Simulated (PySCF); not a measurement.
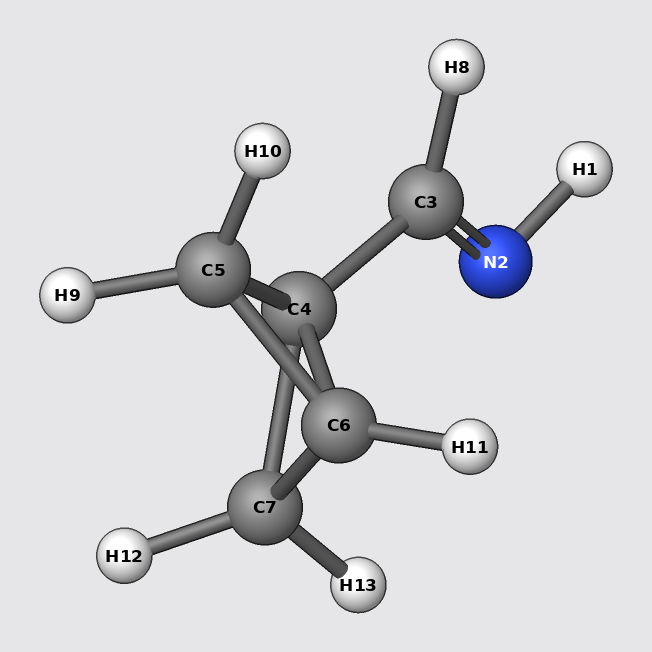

The questions are on isotropic NMR shieldings of the H atoms. Computed geometry: PBE0-D3(BJ)/def2-SVP optimisation. No frequency run is at hand to confirm it as a minimum. Properties computed with GIAO PBE0/pcSseg-1 NMR shielding, non-relativistic, IEF-PCM methanol (PySCF 2.14.0).

Give the isotropic NMR shieldings of the H atoms atom by atom.

```
atom  σ (ppm)
  H1    21.80
  H8    22.69
  H9    29.89
 H10    29.18
 H11    29.24
 H12    30.30
 H13    29.05
```

Timing: the PBE0/pcSseg-1 NMR shielding run behind this (13 atoms in its input) needed 11 s of wall time on one thread of Intel Xeon Platinum 8559C, with a peak memory of 0.77 GiB. The host was shared with other jobs, which can slow a run.
